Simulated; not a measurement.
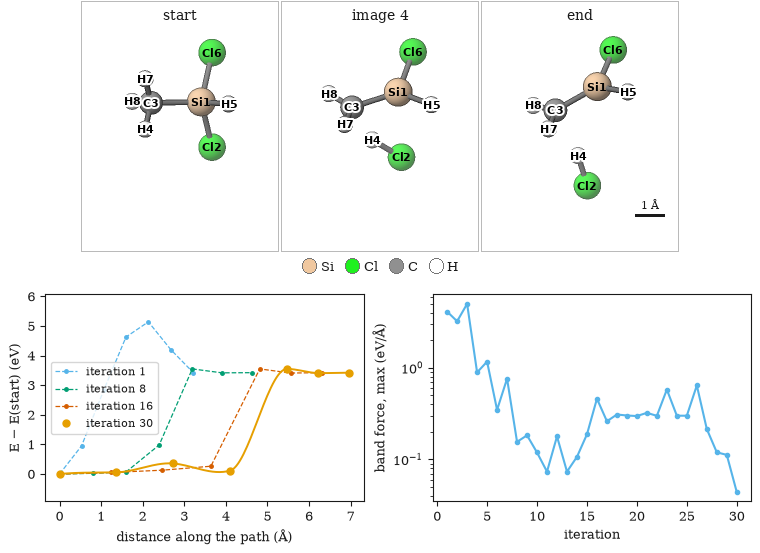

NEB run on CH$_{4}$Cl$_{2}$Si. Images are numbered from 0 (start) to 6 (end). The plot follows the band through its iterations. Style: ball-and-stick. Shown at a tilt.

Method: RKS PBE0-D4/def2-SVP.

Input
```yaml
crystal:
  periodic: [false, false, false]
  atoms:
    - {symbol: Si, position_ang: [-0.812932, 0.079164, 0.083168]}
    - {symbol: Cl, position_ang: [-1.618830, -1.800935, -0.036086]}
    - {symbol: C, position_ang: [1.005299, 0.001513, -0.233278]}
    - {symbol: H, position_ang: [1.196027, -0.400426, -1.231219]}
    - {symbol: H, position_ang: [-1.543046, 0.933204, -0.876124]}
    - {symbol: Cl, position_ang: [-1.160308, 0.827958, 1.958644]}
    - {symbol: H, position_ang: [1.440949, 1.001315, -0.166881]}
    - {symbol: H, position_ang: [1.492943, -0.641793, 0.501776]}
basis:
  gaussian: {orbitals: def2-SVP}
hamiltonian: {xc: pbe0, dispersion: d4}
neb:
  images: 5
  climbing: true
  max_iterations: 40
  initial_path: idpp
  final_atoms:
    - {symbol: Si, position_ang: [-0.552368, 0.987500, 0.457623]}
    - {symbol: Cl, position_ang: [-0.423122, -2.634590, -1.119745]}
    - {symbol: C, position_ang: [0.913072, 0.323725, -0.073637]}
    - {symbol: H, position_ang: [-0.011466, -1.466496, -0.691815]}
    - {symbol: H, position_ang: [-1.490017, 1.747730, -0.383993]}
    - {symbol: Cl, position_ang: [-1.294316, 0.713082, 2.315941]}
    - {symbol: H, position_ang: [1.263165, 0.543997, -1.076828]}
    - {symbol: H, position_ang: [1.595152, -0.214949, 0.572453]}
```

Command:
```bash
dft run in.yaml --threads 4 --pin off --events-out ev --progress --plain --max-ram 9574MiB
```

> Judge this run.

The run is converged, with reservations. The band converged in 30 iterations. The largest component of the band force went from 4.1 to 0.044 eV/Å. The climbing image converged on the top of the path. The largest force component is 0.30 eV/Å at the start and 0.35 eV/Å at the end; unless such forces sit on atoms held in place, that end is no minimum, and the barrier measured from it can be far off. The first iteration put the highest image at 5.14 eV. Forward barrier 3.55 eV, backward barrier 0.13 eV, with image 4 at the top; the reaction energy is +3.43 eV. The profile has 2 maxima (images 2, 4) with a dip at image 3 (+0.12 eV), so the process runs in steps.

Cost: 3.3 min on 4 threads of Intel Xeon Platinum 8375C @ 2.90GHz, on a shared host.
